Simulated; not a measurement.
SiN$_{2}$H$_{7}$Cl: several calculations on one system

### Relaxation

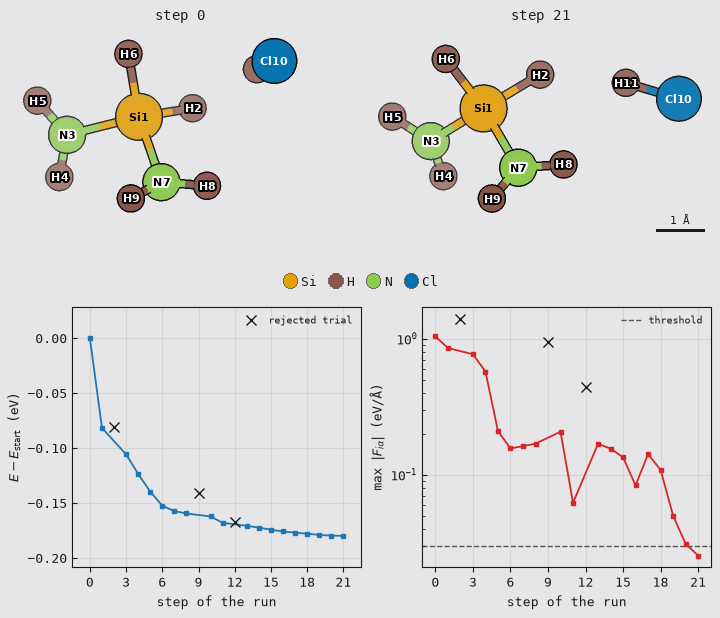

First and last geometry of a relaxation of SiN2H7Cl, with the history of the run. The picture is a ball-and-stick view, seen at a tilt.

The run was meant to prepare an end point of a later path (reaction) calculation, from a guessed geometry; whether the relaxed structure still is that end point isn't judged here.

Computed with RKS CAM-B3LYP/6-31G* in the program. (no spin polarisation; force threshold 0.03 eV/Å; at most 50 steps)

Q: Read the history and describe the run.

A: It converged. The largest move after the best rigid fit is that of Cl10, 1.42 Å. By element the largest moves are Cl 1.42 Å, H 0.94 Å, Si 0.42 Å, N 0.37 Å. Among the contacts that change: Cl10–H11 1.332 → 1.294 Å, Si1–H2 1.476 → 1.502 Å. Bond angles that change, for instance: Si1–N7–H9 118.1° → 121.6°, Si1–N7–H8 119.1° → 121.9°, H6–Si1–N7 121.3° → 118.6°. The energy falls by 0.180 eV in 18 accepted moves (21 points after the start). The largest force component goes from 1 to 0.025 eV/Å. The line search rejected the trial steps at points 2, 9, 12 of the run, counted from 0.

```csv
step,"E − E(0), eV","largest force component, eV/Å",note
0,0.0000,1.0399,
1,-0.0815,0.8536,
2,-0.0809,1.4053,rejected
3,-0.1056,0.7689,
4,-0.1234,0.5732,
5,-0.1395,0.2094,
6,-0.1523,0.1563,
7,-0.1572,0.1623,
8,-0.1593,0.1691,
9,-0.1403,0.9496,rejected
10,-0.1620,0.2071,
11,-0.1679,0.0622,
12,-0.1667,0.4451,rejected
13,-0.1706,0.1689,
14,-0.1722,0.1555,
15,-0.1741,0.1343,
16,-0.1757,0.0835,
17,-0.1768,0.1417,
18,-0.1777,0.1086,
19,-0.1788,0.0501,
20,-0.1795,0.0311,
21,-0.1797,0.0254,
```

### Relaxation

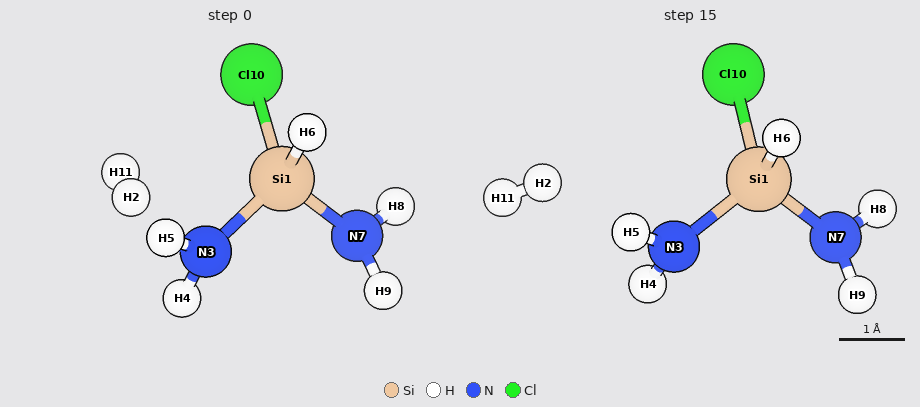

The structure of SiN$_{2}$H$_{7}$Cl before (left) and after (right) a relaxation, at one scale.

Style: ball-and-stick. Shown from a free direction.

The run was meant to prepare an end point of a later path (reaction) calculation, from a guessed geometry; whether the relaxed structure still is that end point isn't judged here.

Computed with RKS CAM-B3LYP/6-31G*. Set-up: no spin polarisation; force threshold 0.03 eV/Å; at most 50 steps.

Describe what moved and what it gained.

Answer. The energy falls by 8.09 kcal/mol in 12 accepted moves (15 points after the start). The largest force component goes from 1.4 to 0.022 eV/Å. The line search rejected the trial steps at points 7, 10, 12 of the run, counted from 0. The forces were under the threshold at step 13 (counted from 0), but the run went on from there. H11 moves most after the best rigid fit: 1.27 Å. By element the largest moves are H 1.27 Å, Cl 0.36 Å, N 0.32 Å, Si 0.28 Å. Near-neighbour distances that change, for instance: H2–H11 0.708 → 0.746 Å, Si1–Cl10 2.117 → 2.089 Å. Bond angles that change, for instance: N3–Si1–Cl10 122.2° → 116.5°, H6–Si1–Cl10 101.7° → 104.0°.

### Path

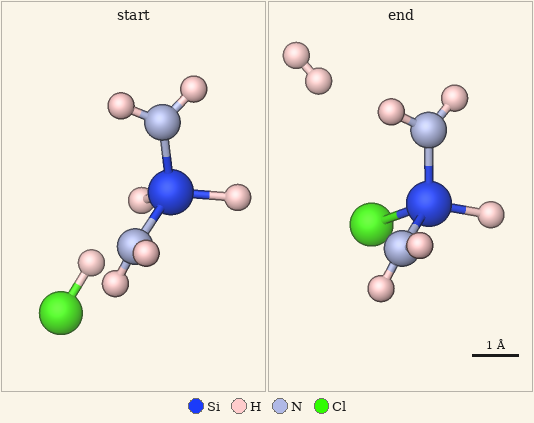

The two relaxed end points of a path for SiN2H7Cl. A ball-and-stick model, seen from a free direction.

All numbers below come from RKS CAM-B3LYP/6-31G*.

Run with 5 movable images; climbing image; force threshold 0.05 eV/Å; iteration limit 60.

Start:
```xyz
11

Si    0.1801    0.1335   -0.3969
H    -0.2763    0.5238    0.9802
N     1.8509   -0.1891   -0.5975
H     2.3120   -0.9457   -0.1115
H     2.4940    0.5343   -0.8860
H    -0.0633    1.3194   -1.2623
N    -0.7146   -1.2963   -0.6933
H    -1.5781   -1.4969   -0.2076
H    -0.6430   -1.7935   -1.5703
Cl   -2.7449   -0.7796    2.3733
H    -1.6876   -0.1395    1.9909
```

End:
```xyz
11

Si   -0.5065   -0.0659   -0.8481
H     0.4154    0.2179    2.7756
N     1.0636   -0.0443   -0.1876
H     1.3419   -0.7137    0.5178
H     1.5891    0.8173   -0.1262
H    -0.5274    1.0053   -1.8667
N    -0.8648   -1.6690   -1.3070
H    -1.8122   -2.0164   -1.3369
H    -0.2302   -2.1971   -1.8898
Cl   -2.0675    0.4381    0.4454
H     0.7276    0.0982    3.4426
```

Predict the minimum-energy path and its barrier.

Answer. Forward barrier 1.34 eV, backward barrier 2.32 eV, with image 3 at the top; the reaction energy is −0.98 eV. Breaking: Cl10–H11 (1.29 → 1.84 at the top → 4.11 Å), Si1–H2 (1.50 → 1.76 at the top → 3.75 Å). Forming: H2–H11 (1.86 → 0.84 at the top → 0.75 Å), Si1–Cl10 (4.13 → 2.73 at the top → 2.09 Å). The band converged in 26 iterations. The largest component of the band force went from 29 to 0.049 eV/Å. The climbing image converged on the top of the path. Its vibrational analysis gives one imaginary mode (602i cm⁻¹), as a transition state must have.

Energies of the converged images:

```json
{"image": "0", "path (Å)": "0.00", "E (eV)": "0.000"}
{"image": "1", "path (Å)": "1.07", "E (eV)": "0.014"}
{"image": "2", "path (Å)": "2.14", "E (eV)": "0.225"}
{"image": "3", "path (Å)": "3.21", "E (eV)": "1.341"}
{"image": "4", "path (Å)": "4.71", "E (eV)": "-0.220"}
{"image": "5", "path (Å)": "6.20", "E (eV)": "-0.947"}
{"image": "6", "path (Å)": "7.69", "E (eV)": "-0.982"}
```

The geometry at the top of the path:

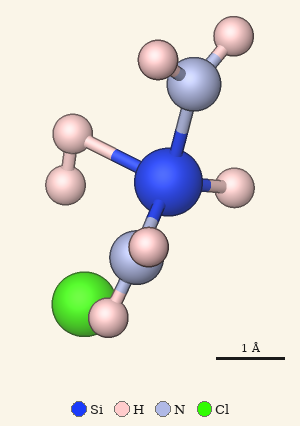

The run took 5.7 min on 2 threads of Arm Neoverse V1, on a shared host, peak memory 0.2 GiB.
